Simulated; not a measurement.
## Electronic structure of C$_{3}$H$_{6}$I$_{2}$ (SMILES C[C@H](I)CI) in real space

Input

```
crystal:
  periodic: [false, false, false]
  atoms:
    - symbol: C
      position_ang: [-2.153183, -1.399778, -0.216882]
    - symbol: C
      position_ang: [-0.994535, -0.841444, -1.011780]
    - symbol: C
      position_ang: [0.276729, -0.589877, -0.246508]
    - symbol: I
      position_ang: [-0.426192, -2.296627, -2.600435]
    - symbol: I
      position_ang: [0.015599, 1.047793, 1.203402]
    - symbol: H
      position_ang: [-1.869404, -2.324330, 0.309154]
    - symbol: H
      position_ang: [-2.463513, -0.655274, 0.535672]
    - symbol: H
      position_ang: [-3.014975, -1.614320, -0.863341]
    - symbol: H
      position_ang: [-1.283618, 0.040055, -1.602164]
    - symbol: H
      position_ang: [0.591854, -1.455623, 0.351560]
    - symbol: H
      position_ang: [1.099846, -0.246389, -0.883056]
basis:
  gaussian: {orbitals: def2-SVPD}
output: {forces: true, orbitals: {seedname: orbitals}}
hamiltonian: {xc: {name: PBE0}}
```

Command:

```sh
dft run input.yaml --threads 2 --pin off --max-ram 4350MiB --events-out events.jsonl --progress --plain --runs-dir runs
```

Geometry: r2SCAN-D4/def2-SVP; core potentials replace the inner electrons of I.

Method: isolated molecule in a Gaussian basis; Kohn-Sham density functional theory, functional PBE0.

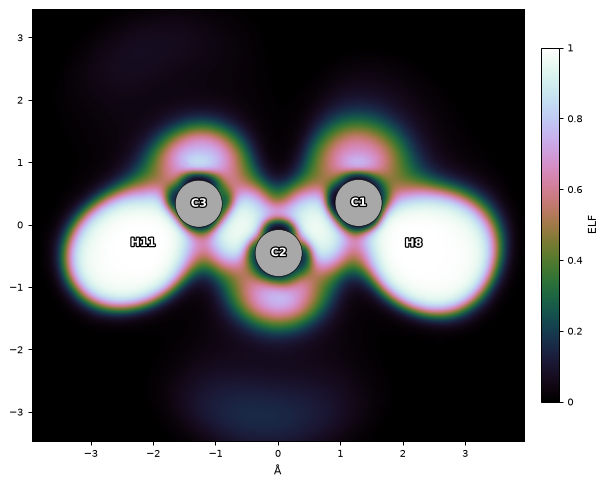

Figure 1. Electron localisation function on the plane of atoms C1, C2 and C3. Grey discs cover the atomic cores.

### What do the fields say about this system?

The plane passes through C and H nuclei.
C–C (1.51 Å): the ELF peaks at about 0.95 between the atoms (a covalent bond).
C–H (1.10 Å): the ELF climbs to about 1 towards the hydrogen, as it does in any bond to H (an ordinary covalent bond to hydrogen).

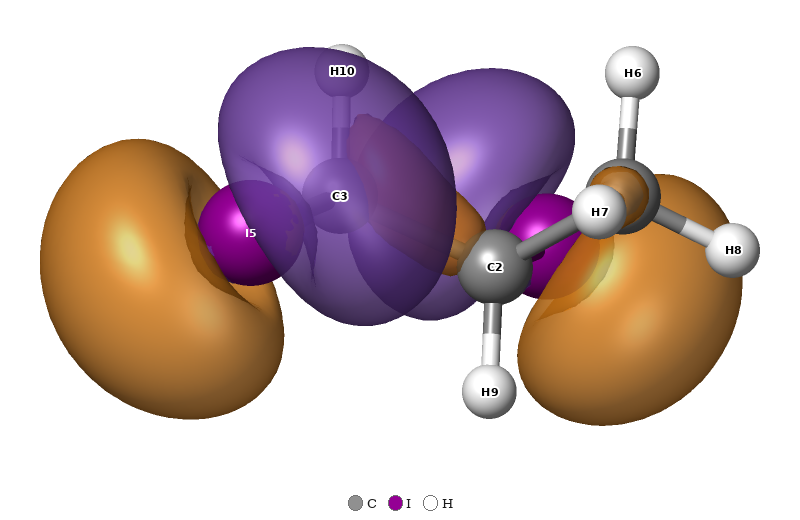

Figure 2. The HOMO−1 at ±0.1 Å⁻³ᐟ² (orange and purple are the two phases), seen from one side.

### Describe this orbital and give its energy.

Its weight (Hirshfeld) is mainly on I5 (about 55 %) and I4 (about 35 %); largely a combination of lone pairs on I5 and I4. Its energy is −7.50 eV.

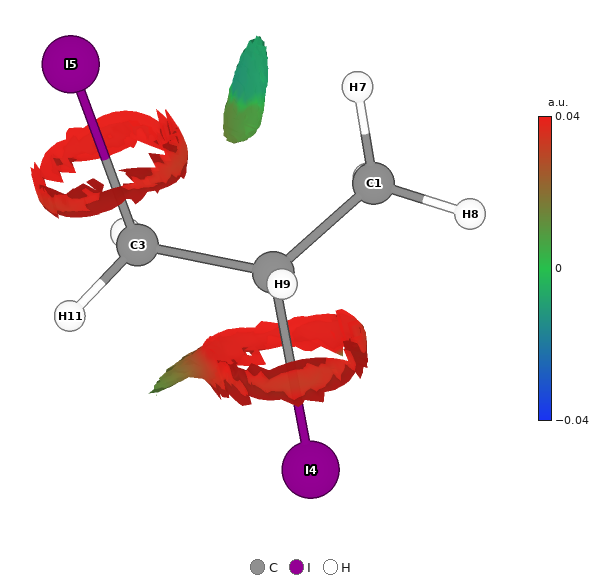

Figure 3. Non-covalent interaction (NCI) plot: the surface where the reduced density gradient is 0.6, for densities under 0.05 a.u., coloured by sign(λ₂)ρ; seen across its widest extent.

### Identify the weak interactions.

Between H7 and C1 on one side and I5 and C3 on the other: a weak contact, attractive (blue-green) on one side and crowded (olive to red) on the other; near C2, I4 and H9: mostly steric crowding (olive to red); near C3, I5 and H11: mostly steric crowding (olive to red).

Timing: the run behind this (11 atoms in its input) took 8.1 s of wall time on 2 threads of Arm Neoverse V2. The host was shared with other jobs. The program was a development build.
